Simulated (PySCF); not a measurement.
Spin–spin coupling calculation of C₃H₈BF₂N

- system: C₃H₈BF₂N, SMILES C=C([BH2-][NH3+])C(F)F
- method: B3LYP/pcJ-1 indirect spin-spin coupling, non-relativistic, gas phase (PySCF 2.14.0)

The geometry comes from this level: GFN2-xTB. Figures and captions count atoms from 1; the log counts them from 0 in places.

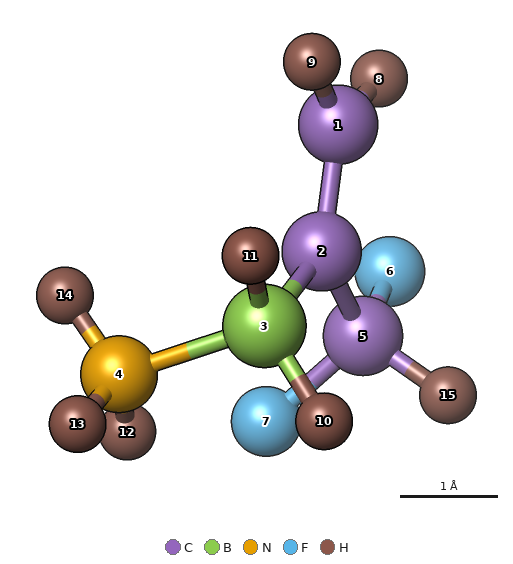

Figure 1. The structure (ball-and-stick view, seen at a tilt; atoms are numbered from 1 in the order of the input).

## The input
```
{"job": {"kind": "j", "xc": "B3LYP", "basis": "pcJ-1"}, "charge": 0, "multiplicity": 1}
C      1.011330     1.028261     1.297474
C      0.568987     0.113239     0.446641
B     -0.858645    -0.637505     0.533837
N     -1.759193    -0.010148    -0.690212
C      1.466686    -0.319034    -0.678093
F      2.554574     0.471852    -0.873779
F      0.799834    -0.287544    -1.886610
H      1.984578     1.490503     1.219241
H      0.402553     1.340114     2.128640
H     -0.764004    -1.803573     0.312945
H     -1.435216    -0.385449     1.539693
H     -1.270404    -0.174211    -1.566061
H     -2.670352    -0.454021    -0.711405
H     -1.860344     0.988351    -0.542385
H      1.825204    -1.352846    -0.551838
```

The first line tells a small driver script what to run in PySCF; the rest is the geometry in Å.

Launched with:
```bash
OMP_NUM_THREADS=1 python <driver script> task.json out
```

## What the program printed
```
coarse grid: 12544 points
cycle   1  E = -398.2665575941  dE =  6.798e-01  |g| = 7.954e-01  |ddm| = 2.973e+00
cycle   2  E = -398.1899154133  dE =  7.664e-02  |g| = 1.102e+00  |ddm| = 1.274e+00
cycle   3  E = -398.3879598761  dE = -1.980e-01  |g| = 1.019e-01  |ddm| = 6.927e-01
cycle   4  E = -398.3896775743  dE = -1.718e-03  |g| = 5.376e-02  |ddm| = 1.330e-01
cycle   5  E = -398.3902993900  dE = -6.218e-04  |g| = 1.755e-02  |ddm| = 5.418e-02
cycle   6  E = -398.3903680896  dE = -6.870e-05  |g| = 4.710e-03  |ddm| = 1.447e-02
cycle   7  E = -398.3903730355  dE = -4.946e-06  |g| = 1.281e-03  |ddm| = 4.436e-03
final grid: 122008 points
cycle   8  E = -398.4462778631  dE = -1.696e-04  |g| = 7.728e-03  |ddm| = 2.500e-02
cycle   9  E = -398.4462687895  dE =  9.074e-06  |g| = 1.052e-02  |ddm| = 1.230e-02
cycle  10  E = -398.4462896187  dE = -2.083e-05  |g| = 8.344e-04  |ddm| = 6.922e-03
cycle  11  E = -398.4462896757  dE = -5.699e-08  |g| = 5.479e-04  |ddm| = 9.353e-04
cycle  12  E = -398.4462897270  dE = -5.127e-08  |g| = 7.960e-05  |ddm| = 3.680e-04
cycle  13  E = -398.4462897282  dE = -1.206e-09  |g| = 3.329e-05  |ddm| = 8.134e-05
cycle  14  E = -398.4462897284  dE = -2.353e-10  |g| = 1.166e-05  |ddm| = 3.140e-05
```

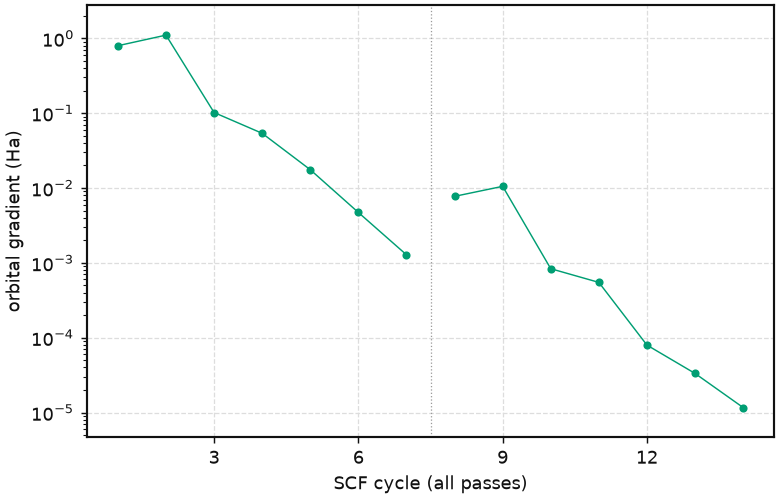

Figure 2. Convergence of the self-consistent field: orbital gradient against the SCF cycle. The dotted line marks the change from a coarse to the final integration grid. The first 7 cycles use a coarse grid, the final grid takes over at cycle 8, and the field converges after 14 cycles in all.

```
converged SCF energy = -398.4462897284

Indirect spin-spin couplings (Hz)
  i      j    bonds     total        FC       PSO       DSO        SD
  0 C    1 C    1     71.277    81.220   -10.148     0.205         -
  0 C    2 B    2      2.826     2.940    -0.067    -0.027    -0.019
  0 C    3 N    3     -1.596    -1.554    -0.033     0.011    -0.020
  0 C    4 C    2      0.481     0.452     0.001     0.028         -
  0 C    5 F    3     14.321    15.618    -1.042     0.066    -0.321
  0 C    6 F    3      9.309    10.751     0.293    -0.294    -1.440
  0 C    7 H    1    160.706   159.871     0.118     0.718         -
  0 C    8 H    1    164.336   163.482     0.196     0.658         -
  0 C    9 H    3      5.839     5.867     0.270    -0.299         -
  0 C   10 H    3      6.679     6.877    -0.241     0.042         -
  0 C   11 H    4     -0.152    -0.159     0.228    -0.221         -
  0 C   14 H    3      2.810     2.878     0.239    -0.308         -
  1 C    2 B    1     55.778    55.731    -0.895     0.311     0.632
  1 C    3 N    2      0.237     0.084     0.109    -0.030     0.074
  1 C    4 C    1     42.037    43.881    -2.196     0.353         -
  1 C    5 F    2      4.116     5.064    -2.782    -0.012     1.846
  1 C    6 F    2     16.634    18.933    -3.559     0.099     1.160
  1 C    7 H    2     -4.687    -2.728    -1.570    -0.388         -
  1 C    8 H    2      3.888     5.838    -1.595    -0.355         -
  1 C    9 H    2     -4.193    -4.169    -0.192     0.168         -
  1 C   10 H    2     -1.740    -1.533    -0.343     0.136         -
  1 C   11 H    3      1.563     1.562    -0.229     0.230         -
  1 C   12 H    3      6.305     6.326     0.341    -0.362         -
  1 C   13 H    3      1.439     1.344    -0.131     0.226         -
  1 C   14 H    2      3.651     3.819    -0.215     0.047         -
  2 B    3 N    1     -3.017    -2.305    -0.127    -0.087    -0.498
  2 B    4 C    2      4.788     4.863    -0.088     0.082    -0.069
  2 B    5 F    3      4.275     4.561    -0.274    -0.365     0.353
  2 B    6 F    3      2.295     2.233     0.090     0.096    -0.123
  2 B    7 H    3      9.195     9.223     0.467    -0.518     0.023
  2 B    8 H    3      6.357     6.443    -0.138     0.075    -0.024
  2 B    9 H    1    104.054   103.713    -0.811     0.993     0.160
  2 B   10 H    1    109.915   109.614    -0.836     0.963     0.175
  2 B   11 H    2     -2.886    -2.968     0.222    -0.204     0.065
  2 B   12 H    2     -2.293    -2.347     0.325    -0.343     0.072
  2 B   13 H    2     -2.890    -2.938     0.274    -0.283     0.056
  2 B   14 H    3      0.732     0.770    -0.082     0.069    -0.025
  3 N    4 C    3     -0.054    -0.045     0.000    -0.009    -0.000
  3 N    5 F    4      0.425     0.344    -0.022     0.083     0.019
  3 N    7 H    4      0.869     0.864    -0.097     0.100     0.002
  3 N    8 H    4      0.989     0.967    -0.018     0.027     0.014
  3 N    9 H    2     -2.305    -2.269    -0.011    -0.011    -0.014
  3 N   10 H    2     -3.031    -3.018    -0.002    -0.002    -0.009
  3 N   11 H    1    -76.413   -74.230    -1.828    -0.268    -0.087
  3 N   12 H    1    -73.928   -71.398    -2.237    -0.214    -0.079
  3 N   13 H    1    -75.431   -72.975    -2.144    -0.234    -0.077
  3 N   14 H    4      0.466     0.451    -0.060     0.069     0.007
  4 C    5 F    1   -314.375  -312.442   -16.259     1.036    13.291
  4 C    6 F    1   -273.426  -288.641    -2.280     1.073    16.421
  4 C    7 H    3      8.899     8.891    -0.126     0.134         -
  4 C    8 H    3     14.329    14.319     0.380    -0.369         -
  4 C    9 H    3      4.614     4.598    -0.265     0.281         -
  4 C   10 H    3      8.144     8.116     0.208    -0.180         -
  4 C   12 H    4     -0.193    -0.186     0.288    -0.295         -
  4 C   14 H    1    187.701   187.339    -1.119     1.481         -
  5 F    6 F    2    251.182    62.409   105.244    -0.358    83.886
  5 F    7 H    4      1.875     1.958    -1.338     1.429    -0.174
  5 F    8 H    4      2.083     2.226     1.479    -1.366    -0.256
  5 F    9 H    4     -1.680    -1.209     0.437    -1.051     0.143
  5 F   10 H    4      7.183     7.271     0.877    -1.120     0.156
  5 F   12 H    5      0.350     0.491     1.234    -1.350    -0.025
  5 F   13 H    5     -0.166    -0.040     0.580    -0.606    -0.100
  5 F   14 H    2     65.709    69.362     0.712    -0.851    -3.513
  6 F    7 H    4     -6.707    -5.890     0.992    -1.132    -0.677
  6 F    8 H    4     -3.950    -4.002     1.142    -1.354     0.265
  6 F   11 H    5    -10.931   -10.183    -4.874     3.136     0.991
  6 F   12 H    5      0.787     0.644     0.894    -0.968     0.216
  6 F   13 H    5     -0.732    -0.434    -0.198    -0.135     0.036
  6 F   14 H    2     65.930    69.020     1.226    -0.623    -3.693
  7 H    8 H    2      2.559     2.311     3.471    -3.223         -
  7 H   10 H    4      0.396     0.499     1.244    -1.347         -
  7 H   14 H    4     -2.055    -1.926     0.887    -1.016         -
  8 H    9 H    4     -1.045    -0.969     0.879    -0.955         -
  8 H   10 H    4     -0.167    -0.191    -1.271     1.295         -
  8 H   14 H    4     -1.756    -1.662     1.522    -1.615         -
  9 H   10 H    2     -7.468    -7.503     1.166    -1.131         -
  9 H   11 H    3      2.071     2.124    -0.061     0.008         -
  9 H   12 H    3      2.210     2.307     0.179    -0.276         -
  9 H   13 H    3     11.952    12.041     2.477    -2.565         -
  9 H   14 H    4     -0.352    -0.453    -1.190     1.291         -
 10 H   11 H    3     11.535    11.607     2.393    -2.465         -
 10 H   12 H    3      1.572     1.693     0.287    -0.408         -
 10 H   13 H    3      2.363     2.442     0.099    -0.177         -
 10 H   14 H    4     -0.287    -0.260     0.836    -0.862         -
 11 H   12 H    2    -10.504   -10.693     4.830    -4.641         -
 11 H   13 H    2    -10.885   -11.074     4.545    -4.356         -
 12 H   13 H    2     -9.972   -10.152     5.102    -4.923         -
 12 H   14 H    5     -0.250    -0.175     1.082    -1.158         -
```

## Key numbers

- outcome: converged
- total energy: −398.446290 hartree
- HOMO: −7.17 eV
- LUMO: −0.30 eV
- dipole moment: 4.23 D
- hardware: 1 CPU thread, shared host
- wall time: 88 s
- peak memory: 1.1 GiB

Hardware used: one thread of Arm Neoverse V1. The machine was shared with other jobs.
